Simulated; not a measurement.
# What other settings do to the phonons of NaI (model cell, started as CsCl type)

Which inputs matter for the phonons of NaI (model cell, started as CsCl type), and which break the run?

Program: an electronic-structure code. Level of theory: DFT PBEsol, scalar-relativistic, plane waves, PAW. Results are calculated unless marked as measured.

The structure was built from a prototype and need not be the compound's stable phase.

## (1) The structure

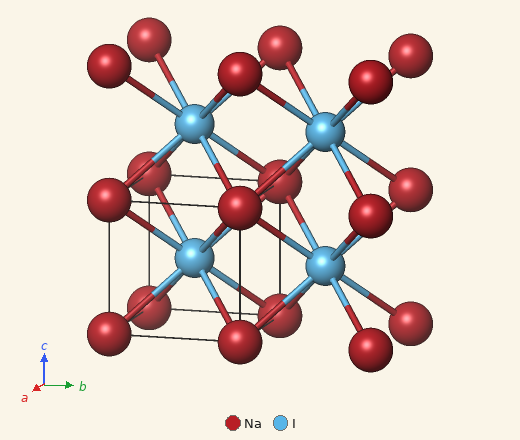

Start, viewed slightly off an axis; sodium red, iodine blue. 1×2×2 cells are drawn. Some periodic images of atoms are drawn too.

## (2) Modes at Γ

The cell comes from relaxations at this level that are not shown. The zone centre comes first: it holds the modes that light can see, as far as symmetry allows. The response to a homogeneous field gives the Born charges and the dielectric tensor, and its change with displacement the Raman tensors.

Contents of input.yaml:

```yaml
crystal:
  lattice:
    - [3.987300671, 0.0, 0.0]
    - [0.0, 3.987300671, 0.0]
    - [0.0, 0.0, 3.987300671]
  atoms:
    - { symbol: Na, position: [0.0, 0.0, 0.0] }
    - { symbol: I, position: [0.5, 0.5, 0.5] }
kpoints:
  mp_grid: { grid: [8, 8, 8] }
hamiltonian:
  xc: pbesol
scf:
  occupations: { method: fixed }
output:
  eigenvalues: true
phonons:
  method: dfpt
  dielectric: true
  rigid_motions: translations
  raman: true
```

On the command line:

```
> dft run input.yaml --threads 4 --pin off --max-ram 7168MiB --backend cpu --events-out ev --progress --plain --runs-dir out
```

Numbers of over 12 decimals in the logs are rounded to 6 here.

Log:

```text
Engine: dft, x86_64-unknown-linux-gnu
Pseudopotentials: kind: paw
Pseudopotential: Na, paw, valence charge 9, recommended cutoff 420 eV (normal), Na.paw
Pseudopotential: I, paw, valence charge 17, recommended cutoff 420 eV (normal), I.paw
Functional definition: PBEsol
  exchange = pbesol_x
  correlation = pbesol_c
Crystal: 2 atoms, lattice volume = 63.392 Å³
Basis set: ecut = 420 eV, 1237 PW (Γ), exchange–correlation on 54×54×54 points (8 copies of the dense FFT grid, shifted against one another)
Bands: 17, of which v1, the nominal top of the filled ones, is band 13 counted from 1 (12 counted from 0)
Symmetry: 48 space group operations
k-points: 75 of 512 (irreducible under 8 space group operations, time reversal used)
Non-local potential: Na, projectors of the file, l = 0: 3, l = 1: 2, l = 2: 1
Non-local potential: I, projectors of the file, l = 0: 2, l = 1: 2, l = 2: 2, l = 3: 2
PAW form: soft (Blöchl's): semilocal exchange-correlation on the pseudo side does not see the compensation charge
PAW frozen core: Na, regenerated for the run's functional, and the local potential with it (the file was generated under x = pbe(κ = 0.804, μ = 0.219515), c = pbe(β = 0.066725))
PAW frozen core: I, regenerated for the run's functional, and the local potential with it (the file was generated under x = pbe(κ = 0.804, μ = 0.219515), c = pbe(β = 0.066725))
PAW one-centre angular grid: Na, 110 points (default); XC on 64 Gauss nodes
PAW one-centre angular grid: I, 590 points (default); XC on 64 Gauss nodes
Initial density: superposition of atomic densities (neutral atoms: chi_scale 0, normalization atom), corrected by the library's trained network
Initial wavefunctions: pseudopotential atomic-orbital guess
Functional: x = pbesol(κ = 0.804, μ = 0.123457), c = pbesol(β = 0.046)
SCF iter   1: F=—  HF=-8910.410347 eV  |F-HF|=—  |Δ(HF+E_count)|=         —  Δρ=1.92e-3  dr2=1.25e-3  ethr=1.77e-3  ⟨swp⟩=5.0  Hψ=5618  notcnv=0  defer=135
preconditioner: auto → Resta (q_TF=auto, 2.352 Å⁻¹)  ε∞=2.6  [insulator: Δε(μ)=2.245 eV  Ē_g=10.408 eV  n_scr=18 (ndim 8)  ℏωp=13.2 eV  f_vac=0.040  ε∞_Penn≈2.6]
SCF iter   2: F=—  HF=-8910.408759 eV  |F-HF|=—  |Δ(HF+E_count)|=   1.59e-3  Δρ=1.19e-3  dr2=1.12e-3  ethr=4.82e-6  ⟨swp⟩=2.2  Hψ=3029  notcnv=0  defer=139
SCF iter   3: F=—  HF=-8910.408532 eV  |F-HF|=—  |Δ(HF+E_count)|=   2.27e-4  Δρ=3.24e-4  dr2=5.36e-5  ethr=4.30e-6  ⟨swp⟩=2.0  Hψ=2334  notcnv=0  defer=139
SCF iter   4: F=—  HF=-8910.408544 eV  |F-HF|=—  |Δ(HF+E_count)|=   1.22e-5  Δρ=1.46e-4  dr2=2.07e-5  ethr=2.06e-7  ⟨swp⟩=2.0  Hψ=2135  notcnv=0  defer=137
SCF iter   5: F=—  HF=-8910.408550 eV  |F-HF|=—  |Δ(HF+E_count)|=   5.39e-6  Δρ=4.83e-5  dr2=3.29e-6  ethr=7.97e-8  ⟨swp⟩=2.0  Hψ=1476  notcnv=0  defer=121
SCF iter   6: F=—  HF=-8910.408548 eV  |F-HF|=—  |Δ(HF+E_count)|=   2.08e-6  Δρ=9.67e-6  dr2=1.16e-7  ethr=1.27e-8  ⟨swp⟩=2.0  Hψ=1575  notcnv=0  defer=107
SCF iter   7: F=—  HF=-8910.408548 eV  |F-HF|=—  |Δ(HF+E_count)|=   1.07e-7  Δρ=1.25e-6  dr2=2.03e-9  ethr=4.47e-10  ⟨swp⟩=3.0  Hψ=2141  notcnv=0  defer=95
SCF iter   8: F=—  HF=-8910.408548 eV  |F-HF|=—  |Δ(HF+E_count)|=  2.96e-10  Δρ=4.95e-7  dr2=2.51e-10  ethr=7.82e-12  ⟨swp⟩=2.0  Hψ=2178  notcnv=0  defer=95
SCF iter   9: F=-8910.408548 eV  HF=-8910.408548 eV  |F-HF|=1.82e-12  |Δ(HF+E_count)|=  5.28e-11  Δρ=5.62e-8  dr2=3.94e-12  ethr=1.00e-12  ⟨swp⟩=8.9  Hψ=7230  notcnv=0
SCF 1 converged in 9 iterations: F = -8910.408548 eV  dr2 = 3.94e-12
  greatest PAW one-centre occupation: 0.999 electrons in one spin orbital (limit 2), on the Na atom at site 0 (counted from 0), in its partial waves of l = 0
DFPT response loops at Γ: preconditioner auto → none (the input reference at scf.mixing.eps_inf says where Resta's filter doesn't serve); β = 0.50; Broyden in place of MSR1
── the response to a field inside a basis, on 10×10×10 k-points: an SCF that follows is theirs, and a resumed run solves both again ──
Bands: 14, of which v1, the nominal top of the filled ones, is band 13 counted from 1 (12 counted from 0)
k-points: 35
Initial density: handed on by an earlier stage of this run
Initial wavefunctions: pseudopotential atomic-orbital guess (no wavefunctions were taken with the density)
Eigensolver: Dense (35 Hₖ)
SCF iter   1: F=—  HF=-8910.402963 eV  |F-HF|=—  |Δ(HF+E_count)|=         —  Δρ=7.87e-5  dr2=7.08e-7  ethr=1.00e-1
preconditioner: auto → Resta (q_TF=auto, 2.352 Å⁻¹)  ε∞=3.6  [insulator: Δε(μ)=2.642 eV  Ē_g=8.252 eV  n_scr=18 (ndim 8)  ℏωp=13.2 eV  f_vac=0.040  ε∞_Penn≈3.6]
SCF iter   2: F=—  HF=-8910.402964 eV  |F-HF|=—  |Δ(HF+E_count)|=   8.19e-7  Δρ=3.95e-5  dr2=2.24e-7  ethr=2.72e-9
SCF iter   3: F=—  HF=-8910.402965 eV  |F-HF|=—  |Δ(HF+E_count)|=   3.87e-7  Δρ=5.42e-6  dr2=9.33e-9  ethr=8.60e-10
SCF iter   4: F=—  HF=-8910.402965 eV  |F-HF|=—  |Δ(HF+E_count)|=   7.73e-9  Δρ=9.73e-7  dr2=8.14e-10  ethr=3.59e-11
SCF iter   5: F=-8910.402965 eV  HF=-8910.402965 eV  |F-HF|=1.46e-11  |Δ(HF+E_count)|=  2.24e-10  Δρ=2.85e-7  dr2=4.19e-11  ethr=3.13e-12
SCF 1 converged in 5 iterations: F = -8910.402965 eV  dr2 = 4.19e-11
DFPT response loops at Γ: mixed as the last ones told, above
DFPT response loops at Γ: mixed as the last ones told, above
WARN: field response: ε∞ stands inside a basis, on 10×10×10 points; the force constants stand on the 8×8×8 k-mesh, whose period is 13.85 times the interband length at k = (0.0000, 0.0000, 0.0000), direct gap 2.974 eV, under 14: take them and everything formed from them as unconverged, and compare with a denser kpoints.mp_grid
SCF converged after 9 iterations
Free energy (F): -8910.408548 eV
Harris-Foulkes:  -8910.408548 eV  (|F-HF|=1.82e-12)
Internal energy: -8910.408548 eV  (E = F + TS)
E sigma→0 (E₀):  -8910.408548 eV
Fermi energy:    4.568359 eV
--- Per-component energies (eV) ---
  E_band       = -595.981592
  E_kinetic    = 310.498274
  E_local      = -3208.821260  (includes V_loc(G=0)·N_el)
  E_nonlocal   = 27.247010
  E_hartree    = 1455.241453
  E_xc         = -165.809029
  E_vxc        = -178.418110  (∫ρ·V_xc dr)
  E_paw        = -4990.517742  (= ΣΔE_a)
  E_vpaw       = -456.970305  (= ΣTr[D̂ρ^β])
  E_aug_tail   = -0.000008  (compensation charges beyond the density's cutoff)
  E_ewald      = -2338.714082
  E_core_change = 0.466836  (= ΣΔE_core)
  E_smearing   = -0.000000  (= −TS)
  E_closure    = -0.000000  (closes the sum)
  Σ components = -8910.408548   (vs F -8910.408548, Δ=0.00e0)
--- Band table (eV; the first three rows and the last of 75) ---
  k-point 0: bands = [... 9 lower, -7.4583, 3.8615, 3.8615, 3.8615, 6.8357, 9.9818, 9.9818, 15.9362]
  k-point 1: bands = [... 9 lower, -7.4091, 3.2236, 3.9090, 3.9090, 7.3046, 10.1137, 10.5110, 14.9016]
  k-point 2: bands = [... 9 lower, -7.2844, 2.1575, 4.0292, 4.0292, 8.0361, 10.5010, 11.5186, 13.6604]
  k-point 74: bands = [... 9 lower, -6.4716, 2.3017, 2.3017, 2.3017, 8.5848, 8.5848, 8.5848, 11.2703]
--- Phonons (Γ-DFPT): 2 representative perturbations + reference, on 75 of 512 k-points (Σ response iterations 6) ---
  k mesh reduced under 8 symmetry operations, with k and −k counted as one. Each operation leaves every solved perturbation unchanged. A smaller set is not considered because the run solves the response to a homogeneous field
  ASR residual: 7.005e-6 → 0.000e0 eV/Å²; symmetrization residual: 4.145e-6 eV/Å²
  ASR residual per site (eV/Å²): 1.85e-6 7.00e-6
  Γ frequencies (cm⁻¹): 0.00 0.00 0.00 53.25 53.25 53.25
  ε∞ (high-frequency dielectric tensor):
        3.844517     0.000000     0.000000
        0.000000     3.844517     0.000000
        0.000000     0.000000     3.844517
  ε⁰ (static dielectric tensor: ions relaxed, cell fixed):
       28.544037     0.000000    -0.000000
        0.000000    28.544037    -0.000000
       -0.000000    -0.000000    28.544037
  ε⁰ − ε∞ (ionic part):
       24.699519     0.000000    -0.000000
        0.000000    24.699519    -0.000000
       -0.000000    -0.000000    24.699519
  softest optical mode at Γ: 53.25 cm⁻¹; the repairs (sum rule, projections) moved no ω² at Γ by more than (0.56 cm⁻¹)²
  Born effective charges Z* (e; rows j = field, columns β = displacement):
    site 0:
         1.32525    0.00000   -0.00000
         0.00000    1.32525    0.00000
        -0.00000    0.00000    1.32525
    site 1:
        -1.32525   -0.00000    0.00000
        -0.00000   -1.32525    0.00000
         0.00000    0.00000   -1.32525
  Z* charge neutrality: 4.321e-3 e pre-enforcement
  solved inside a basis spanned on kpoints, on 10×10×10 k-points transformed towards the longest dipole: ε∞ is read to err by 1.3e-2, Z* by 2.1e-2 e (field_mesh: kpoints solves on kpoints); Z* is corrected for what the basis lacks
  Raman tensors (in the event stream and the table raman_tensors.tsv): an entry may err by 7.4e-4 Å², one of the second-order susceptibility by 1.3e-19 pm/V (basis, points and sum rule); their sum over the sites missed zero by 2.965e-21 Å² ahead of its enforcement
  optical modes at Γ without the LO–TO term, one row a degenerate level:
      ω (cm⁻¹)  modes    IR ((D/Å)²/amu)  static Raman (Å⁴/amu)  depolarisation
         53.25      3             6.2453                 0.0000               —
  optical modes at Γ + LO–TO along q̂ = [1.0000, 0.0000, 0.0000]:
      ω (cm⁻¹)  modes    IR ((D/Å)²/amu)  static Raman (Å⁴/amu)  depolarisation
         53.25      2             4.1635                 0.0000               —
        145.10      1             2.0818                 0.0000               —
  optical modes at Γ + LO–TO along q̂ = [0.0000, 1.0000, 0.0000]:
      ω (cm⁻¹)  modes    IR ((D/Å)²/amu)  static Raman (Å⁴/amu)  depolarisation
         53.25      2             4.1635                 0.0000               —
        145.10      1             2.0818                 0.0000               —
  optical modes at Γ + LO–TO along q̂ = [0.0000, 0.0000, 1.0000]:
      ω (cm⁻¹)  modes    IR ((D/Å)²/amu)  static Raman (Å⁴/amu)  depolarisation
         53.25      2             4.1635                 0.0000               —
        145.10      1             2.0818                 0.0000               —
```

Wall time 33 s (4 threads of Intel Xeon Platinum 8375C at 2.90GHz (Ice Lake), shared host); peak memory 0.86 GiB; 2 min of CPU time.

In the SCF lines HF is the Harris–Foulkes energy and dr2 the Hartree energy of the density residual, in eV; the loop may stop once dr2 is under the threshold and the program's other checks hold. Hψ counts applications of the Hamiltonian.

Numbers from this step:

```
gap on the k-mesh                                       : 2.267 eV
volume per atom                                         : 31.70 Å³
sum-rule residual before enforcement                    : 7.00e-6 eV/Å²
miss of the charge sum rule                             : 0.004321 e
estimated error of the dielectric tensor                : 0.01278
estimated error of the Born charges                     : 0.02069 e
point group                                             : m-3m
highest optical mode at the zone centre (no LO-TO term) : 53.25 cm⁻¹
lowest optical zone-centre mode                         : 53.25 cm⁻¹
mean high-frequency dielectric constant                 : 3.845
largest Born charge (third of the trace)                : 1.325 e
mean static dielectric constant                         : 28.54
top of the zone-centre spectrum with the field          : 145.1 cm⁻¹
```

Without the LO-TO term. Patterns of degenerate modes are one choice out of their space. Modes at Γ, with each element's share of the kinetic energy:

```csv
mode,frequency (cm⁻¹),symmetry,Na %,I %
1,0.0,acoustic,15,85
2,0.0,acoustic,15,85
3,0.0,acoustic,15,85
4,53.2,T1u,85,15
5,53.2,T1u,85,15
6,53.2,T1u,85,15
```

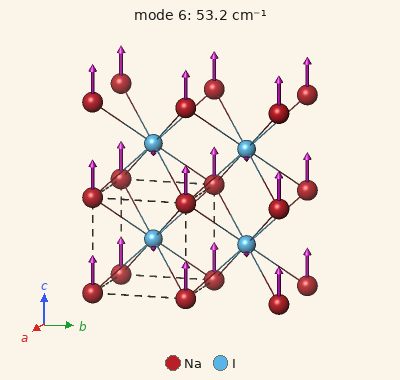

Displacement patterns of mode 6 at Γ; arrows are exaggerated. 1×2×2 cells are drawn. Some periodic images of atoms are drawn too.

Before it was imposed, the acoustic sum rule was missed by 7.0e-6 eV/Å² and the charge sum rule by 0.0043 e. Small misses are needed for a sound result but don't prove that mesh and cutoff are converged. The lowest optical mode is real, 53.2 cm⁻¹.

The log warns of the k mesh: “the force constants stand on the 8×8×8 k-mesh, whose period is 13.85 times the interband length at k = (0.0000, 0.0000, 0.0000), direct gap 2.974 eV, under 14: take them and everything formed from them as unconverged”.

## (3) Phonons on a q mesh

Stability and thermal properties need the whole zone. Linear response on a 4×4×4 q mesh gives force constants as far as a supercell of that size would, and the tensors from the zone-centre run are typed in so that the long-range dipole term is interpolated apart.

input.yaml, the sections that differ from step 2:

```yaml
phonons:
  method: dfpt
  qmesh: [4, 4, 4]
  temperatures: { t_max: 1000, t_step: 50 }
  qpath:
    path:
      - [[0.0, 0.0, 0.0], [0.0, 0.5, 0.0], [0.5, 0.5, 0.0], [0.0, 0.0, 0.0], [0.5, 0.5, 0.5], [0.0, 0.5, 0.0]]
      - [[0.5, 0.5, 0.5], [0.5, 0.5, 0.0]]
    npoints: 10
  non_analytic_term:
    high_frequency_dielectric_tensor: [[3.8445, 0.0, 0.0], [0.0, 3.8445, 0.0], [0.0, 0.0, 3.8445]]
    born_effective_charges:
      - { species: Na, tensor: [[1.3253, 0.0, 0.0], [0.0, 1.3253, 0.0], [0.0, 0.0, 1.3253]] }
      - { species: I, tensor: [[-1.3253, 0.0, 0.0], [0.0, -1.3253, 0.0], [0.0, 0.0, -1.3253]] }
    source: "zone-centre run at this cell"
# crystal, kpoints, hamiltonian, scf, output: as in step 2
```

Log:

```text
[...]
Crystal: 2 atoms, lattice volume = 63.392 Å³
Basis set: ecut = 420 eV, 1237 PW (Γ), exchange–correlation on 54×54×54 points (8 copies of the dense FFT grid, shifted against one another)
Bands: 17, of which v1, the nominal top of the filled ones, is band 13 counted from 1 (12 counted from 0)
Symmetry: 48 space group operations
k-points: 35 of 512
[...]
SCF iter   1: F=—  HF=-8910.410302 eV  |F-HF|=—  |Δ(HF+E_count)|=         —  Δρ=1.92e-3  dr2=1.27e-3  ethr=1.77e-3  ⟨swp⟩=5.0  Hψ=2629  notcnv=0  defer=61
[...]
SCF iter   9: F=-8910.408548 eV  HF=-8910.408548 eV  |F-HF|=1.82e-12  |Δ(HF+E_count)|=  2.36e-11  Δρ=3.26e-8  dr2=1.20e-12  ethr=1.00e-12  ⟨swp⟩=7.3  Hψ=3600  notcnv=0
SCF 1 converged in 9 iterations: F = -8910.408548 eV  dr2 = 1.20e-12
[...]
NSCF: frozen V_eff on 35 k-points
[...]
DFPT response loops at q = (0, 0, 0) (fractional): preconditioner auto → none (the input reference at scf.mixing.eps_inf says where Resta's filter doesn't serve); β = 0.50; Broyden in place of MSR1
[...]
SCF converged after 9 iterations
Free energy (F): -8910.408548 eV
[...]
Internal energy: -8910.408548 eV  (E = F + TS)
E sigma→0 (E₀):  -8910.408548 eV
Fermi energy:    4.568360 eV
[...]
--- Band table (eV; the first three rows and the last of 35) ---
  k-point 0: bands = [... 9 lower, -7.4583, 3.8615, 3.8615, 3.8615, 6.8357, 9.9818, 9.9818, 15.9362]
  k-point 1: bands = [... 9 lower, -7.4091, 3.2236, 3.9090, 3.9090, 7.3046, 10.1137, 10.5110, 14.9016]
  k-point 2: bands = [... 9 lower, -7.2844, 2.1575, 4.0292, 4.0292, 8.0361, 10.5010, 11.5186, 13.6604]
  k-point 34: bands = [... 9 lower, -6.4716, 2.3017, 2.3017, 2.3017, 8.5848, 8.5848, 8.5848, 11.2703]
--- Phonons (Γ-DFPT): 2 representative perturbations + reference (Σ response iterations 6) ---
  ASR residual: 5.036e-6 → 0.000e0 eV/Å²; symmetrization residual: 4.514e-6 eV/Å²
  ASR residual per site (eV/Å²): 4.77e-6 5.04e-6
  Γ frequencies (cm⁻¹): 0.00 0.00 0.00 53.25 53.25 53.25
--- Phonons (arbitrary-q DFPT): 10 irreducible q on the 4×4×4 mesh ---
  q = [0.0000, 0.0000, 0.0000] (star 1, of the zone-centre solve; hermiticity 4.45e-5, symmetrization 3.70e-10): -0.00 -0.00 0.00 53.25 53.25 53.25
  q = [0.0000, 0.0000, 0.2500] (star 6, 4 solved perturbations in 640 linear systems a pass and spin channel, the states on 200 of 512 k-point pairs; hermiticity 2.16e-6, symmetrization 6.88e-12): -18.69 -18.69 51.85 51.85 64.97 155.79
[...]
q = [0.0000, 0.2500, -0.5000] (star 12, 6 solved perturbations on 200 of 512 k-point pairs; hermiticity 1.59e-6, symmetrization 1.55e-13): -41.40 47.54 55.65 71.44 84.06 120.82
[...]
sum rule: each row above includes the acoustic sum rule's correction from the zone centre's row sums; it moved no ω² by more than (0.24 cm⁻¹)²
  mesh force constants: q→R imaginary residual 2.23e-19; ASR residual 5.036e-6 → 0.000e0 eV/Å²; symmetrization residual 6.661e-16 eV/Å²
  interpolated dispersion: 63 rows × 6 modes
  density of states and harmonic sums: on the 16×16×16 q-mesh, interpolated from the force constants of a 4×4×4 supercell (with the dipole–dipole term of supplied tensors)
  largest difference from the sums on the solved wave vectors: F 5.80e-2 eV, S 6.97e-5 and C_V 1.22e-5 eV/K
  zero-point energy: 0.024086 eV/cell   skipped modes (ω ≤ 0): 111, of them read as no rigid motion or as one in doubt: 108 (6.145e-1 modes/cell left out, lowest -50.51 cm⁻¹)   left out of the sums: 1.03e-1 of the cell's modes: C_V's classical limit lies that fraction below 3 k_B per atom; for a crystal, a wire or a layer, F and S can be off by more, and a phonons.interpolated_qmesh denser along its periods is the remedy for the sampling
```

It took 93 s on 4 threads; peak memory 1.1 GiB; 5.9 min of CPU time.

This step gave:

| Property | Result |
| --- | --- |
| sum-rule residual before enforcement | 5.04e-6 eV/Å² |
| lowest frequency on the path | -50.51 cm⁻¹ |
| highest frequency on the path or at a solved wavevector | 165.8 cm⁻¹ |
| lowest mode on the q mesh (acoustic modes at Γ apart) | -50.51 cm⁻¹ |

Frequencies (cm⁻¹) solved at each irreducible wavevector; negative means imaginary. Frequencies by wavevector, by row:

```csv
q in reciprocal lattice units,star,mode 1,mode 2,mode 3,mode 4,mode 5,mode 6
0 0 0,1,0,0,0,53.2,53.2,53.2
0 0 0.25,6,-18.7,-18.7,51.9,51.9,65,155.8
0 0 -0.5,3,-31.8,-31.8,52.6,52.6,87.5,165.8
0 0.25 0.25,12,-30.6,49.3,60.1,61.9,72.7,123.5
0 0.25 -0.5,12,-41.4,47.5,55.6,71.4,84.1,120.8
0 -0.5 -0.5,3,-50.5,42,77.4,77.4,87.7,87.7
0.25 0.25 0.25,8,55.8,55.8,56.3,74.3,74.3,101.5
0.25 0.25 -0.5,12,48.2,50.2,69.5,77.7,79.5,104.1
0.25 -0.5 -0.5,6,40.8,73.9,73.9,76.3,92.4,92.4
-0.5 -0.5 -0.5,1,68.4,68.4,68.4,98.8,98.8,98.8
```

Symmetry leaves 10 wavevectors to solve. The lowest mode among them, the acoustic zeros apart, lies at q = (0, -0.5, -0.5) and is imaginary, 50.5i cm⁻¹, so the energy falls along it.

[end of part 1 of 3]

[Logs are printed without paths, hosts, clocks, repeated set-up lines and the standing remarks that a program may print on its own settings, such as how far it seeks lower states.]

[Hosts, paths, dates, database ids (printed as entryN), source tags and the programs' standing remarks are cut or masked in the printed files.]
